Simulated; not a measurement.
**One shape, several levels: O2 (oxygen)**

Wanted: a comparison of 6 runs (U-wB97X/STO-3G, UB3LYP/STO-3G, UBLYP/STO-3G, UCAM-B3LYP/STO-3G, UHSE06/STO-3G, USVWN5/STO-3G) of O2 (oxygen). 

Program for the calculation: unnamed code.

35 further runs of the same task are left out: 14 that didn't finish, 21 set aside as unsound or not needed.

## (1) The system as given

O2 has 2 atoms, charge 0, and is taken as a triplet. SMILES: `O=O`. The O2–O1 distance was set to 1.789 Å, away from the relaxed value.

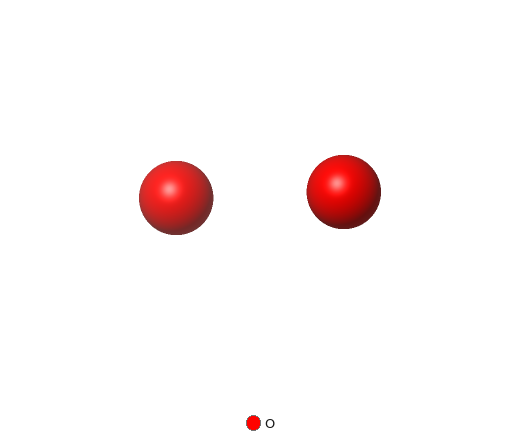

Viewed from a chosen angle; oxygen red.

## (2) The energy at U-wB97X/STO-3G (run 1)

The input, molecule.yaml:

```yaml
crystal:
  periodic: [false, false, false]
  atoms:
    - symbol: O
      position_ang: [1.019092, -0.329697, 0.524896]
    - symbol: O
      position_ang: [-0.509550, 0.164850, -0.262450]
basis:
  gaussian:
    orbitals: STO-3G
accuracy: high
hamiltonian:
  xc: {name: wB97X}
magnetization:
  spin_polarized: true
  initial_magnetization: 2
```

Started as:

```
$ dft run molecule.yaml --threads 1 --pin off --max-ram 3480MiB --events-out events.jsonl --progress --plain --runs-dir runs
```

The program printed:

```text
Warning: RAYON_NUM_THREADS=1 ignored (pool sized by the plan → 1); use --threads N
Functional definition: wB97X
  name "wB97X"
  parameter omega = 0.3/bohr
  parameter cx = 0.157706
  parameter cx1 = 0.726479
  parameter cx2 = 1.04760
  parameter cx3 = -5.70635
  parameter cx4 = 13.2794
  parameter css1 = -4.33879
  parameter css2 = 18.2308
  parameter css3 = -31.7430
  parameter css4 = 17.2901
  parameter cos1 = 2.37031
  parameter cos2 = -11.3995
  parameter cos3 = 6.58405
  parameter cos4 = -3.78132
  exchange = spin_sum(e_x_unif_sr(omega)*poly(b97_u_x, 1 - cx, cx1, cx2, cx3, cx4)) + cx*exact_x_sr(omega)
      + exact_x_lr(omega)
  correlation = spin_sum(e_c_pw_same_spin*poly(b97_u_same, 1, css1, css2, css3, css4))
      + integral(e_c_pw_opposite_spin*poly(b97_u_opposite, 1, cos1, cos2, cos3, cos4))
149 factors; integrals over basis functions are off by at most 4.1e-8 eV
85 factors; integrals over basis functions are off by at most 5.2e-10 eV
mean field evaluation 1: about -4029.4255 eV, gradient 1.7e0 eV
mean field evaluation 2: about -4029.4498 eV, gradient 1.8e-1 eV
mean field evaluation 4: about -4029.4170 eV, gradient 2.6e-1 eV
mean field evaluation 8: about -4029.4176 eV, gradient 6.4e-4 eV
mean field evaluation 16: about -4029.5908 eV, gradient 1.1e0 eV
mean field evaluation 32: about -4030.0617 eV, gradient 2.4e-4 eV
mean field evaluation 64: about -4029.6427 eV, gradient 1.6e0 eV
mean field -4030.06172188 eV, -148.1020366053 hartree, gradient 1.7e-8 eV, S^2 2.121257; 8 other end points of the search recorded, 0 dependent functions left out
reference -4030.06172147 eV, -148.1020365902 hartree; 9, 7 occupied and 1, 3 virtual orbitals, 149 factors
Total energy: -4030.06172147 eV, -148.1020365902 hartree
```

Run time: 8.1 s. Hardware: 1 thread of Arm Neoverse V1, shared host; peak memory 0.21 GiB.

## (3) The energy at UB3LYP/STO-3G (run 2)

The input, job.yaml:

```yaml
crystal:
  periodic: [false, false, false]
  atoms:
    - {symbol: O, position_ang: [1.019092, -0.329697, 0.524896]}
    - {symbol: O, position_ang: [-0.509550, 0.164850, -0.262450]}
basis:
  gaussian:
    orbitals: STO-3G
magnetization:
  spin_polarized: true
  initial_magnetization: 2
hamiltonian:
  xc: {name: B3LYP}
accuracy: high
```

Started as:

```
$ dft run job.yaml --threads 1 --pin off --max-ram 3480MiB --events-out events.jsonl --progress --plain --runs-dir runs
```

The program printed:

```text
Warning: RAYON_NUM_THREADS=1 ignored (pool sized by the plan → 1); use --threads N
Functional definition: B3LYP
  name "B3LYP"
  parameter a0 = 0.2
  parameter ax = 0.72
  parameter ac = 0.81
  exchange = (1 - a0 - ax)*slater_x + ax*b88_x + a0*exact_x
  correlation = (1 - ac)*vwn_rpa_c + ac*lyp_c
149 factors; integrals over basis functions are off by at most 4.1e-8 eV
mean field evaluation 1: about -4030.3754 eV, gradient 1.5e0 eV
mean field evaluation 2: about -4030.3945 eV, gradient 3.2e-1 eV
mean field evaluation 4: about -4030.3674 eV, gradient 1.3e-1 eV
mean field evaluation 8: about -4030.3676 eV, gradient 3.3e-4 eV
mean field evaluation 16: about -4030.4685 eV, gradient 5.9e-1 eV
mean field evaluation 32: about -4030.3674 eV, gradient 1.4e-1 eV
mean field -4030.64641954 eV, -148.1235238480 hartree, gradient 3.5e-8 eV, S^2 2.000240; 7 other end points of the search recorded, 0 dependent functions left out
reference -4030.64643317 eV, -148.1235243487 hartree; 9, 7 occupied and 1, 3 virtual orbitals, 149 factors
Total energy: -4030.64643317 eV, -148.1235243487 hartree
```

Wall time 1.2 s (1 thread of Arm Neoverse V1, shared host).

Runs 3 to 4 aren't shown in full; the table further down has their settings and results.

## (4) The energy at UHSE06/STO-3G (run 5)

The input, molecule.yaml:

```yaml
crystal:
  periodic: [false, false, false]
  atoms:
    - symbol: O
      position_ang: [1.019092, -0.329697, 0.524896]
    - symbol: O
      position_ang: [-0.509550, 0.164850, -0.262450]
basis:
  gaussian: {orbitals: STO-3G}
magnetization: {spin_polarized: true, initial_magnetization: 2}
accuracy: high
hamiltonian: {xc: {name: HSE06}}
```

Started as:

```
$ dft run molecule.yaml --threads 1 --pin off --max-ram 3480MiB --events-out events.jsonl --progress --plain --runs-dir runs
```

The program printed:

```text
Warning: RAYON_NUM_THREADS=1 ignored (pool sized by the plan → 1); use --threads N
Functional definition: HSE06
  name "HSE06"
  parameter a = 0.25
  parameter omega = 0.11/bohr
  exchange = pbe_x - a*pbe_x_sr(omega) + a*exact_x_sr(omega)
  correlation = pbe_c
149 factors; integrals over basis functions are off by at most 4.1e-8 eV
33 factors; integrals over basis functions are off by at most 3.3e-10 eV
mean field evaluation 1: about -4026.4429 eV, gradient 1.3e0 eV
mean field evaluation 2: about -4026.4568 eV, gradient 2.7e-1 eV
mean field evaluation 4: about -4026.4336 eV, gradient 1.4e-1 eV
mean field evaluation 8: about -4026.4338 eV, gradient 3.5e-4 eV
mean field evaluation 16: about -4026.5780 eV, gradient 8.8e-1 eV
mean field evaluation 32: about -4026.9062 eV, gradient 2.6e-5 eV
mean field -4026.90615602 eV, -147.9860716987 hartree, gradient 5.4e-8 eV, S^2 2.047940; 8 other end points of the search recorded, 0 dependent functions left out
reference -4026.90615665 eV, -147.9860717218 hartree; 9, 7 occupied and 1, 3 virtual orbitals, 149 factors
Total energy: -4026.90615665 eV, -147.9860717218 hartree
```

Wall time 2.4 s (1 thread of Arm Neoverse V1, shared host).

## (5) The energy at USVWN5/STO-3G (run 6)

The input, job.yaml:

```yaml
crystal:
  periodic: [false, false, false]
  atoms:
    - {symbol: O, position_ang: [1.019092, -0.329697, 0.524896]}
    - {symbol: O, position_ang: [-0.509550, 0.164850, -0.262450]}
basis:
  gaussian: {orbitals: STO-3G}
magnetization: {spin_polarized: true, initial_magnetization: 2}
hamiltonian: {xc: {name: SVWN5}}
accuracy: high
```

Started as:

```
$ dft run job.yaml --threads 1 --pin off --max-ram 3480MiB --events-out events.jsonl --progress --plain --runs-dir runs
```

The program printed:

```text
Warning: RAYON_NUM_THREADS=1 ignored (pool sized by the plan → 1); use --threads N
Functional definition: SVWN5
  name "SVWN5"
  exchange = slater_x
  correlation = vwn5_c
149 factors; integrals over basis functions are off by at most 4.1e-8 eV
mean field evaluation 1: about -4001.3657 eV, gradient 2.0e0 eV
mean field evaluation 2: about -4001.3963 eV, gradient 8.8e-1 eV
mean field evaluation 4: about -4001.3629 eV, gradient 1.3e-1 eV
mean field evaluation 8: about -4001.3631 eV, gradient 3.6e-4 eV
mean field evaluation 16: about -3999.7503 eV, gradient 2.7e-1 eV
mean field -4001.36307305 eV, -147.0473807132 hartree, gradient 1.7e-9 eV, S^2 2.000069; 0 other end points of the search recorded, 0 dependent functions left out
reference -4001.36307365 eV, -147.0473807355 hartree; 9, 7 occupied and 1, 3 virtual orbitals, 149 factors
Total energy: -4001.36307365 eV, -147.0473807355 hartree
```

Wall time 0.36 s (1 thread of Arm Neoverse V1, shared host).

## (6) The series

```tsv
run	level	energy (Eh)	⟨S²⟩	wall time
1	U-wB97X/STO-3G	-148.102037	2.121	8.1 s
2	UB3LYP/STO-3G	-148.123524	2.000	1.2 s
3	UBLYP/STO-3G	-148.125963	2.000	0.52 s
4	UCAM-B3LYP/STO-3G	-148.057138	2.093	2 s
5	UHSE06/STO-3G	-147.986072	2.048	2.4 s
6	USVWN5/STO-3G	-147.047381	2.000	0.36 s
```

## (7) Summary of results

| quantity | value |
| --- | --- |
| run 6: total energy | -147.04738 Eh |
| run 6: ⟨S²⟩ | 2.000 |

Totals of different functionals can't be ranked against each other. In runs 1, 2, 3, 4, 5, 6 the basis is minimal, so the values are rough. Spin contamination of the reference: run 1 ⟨S²⟩ = 2.12. All runs together took 15 s, the longest 8.1 s.
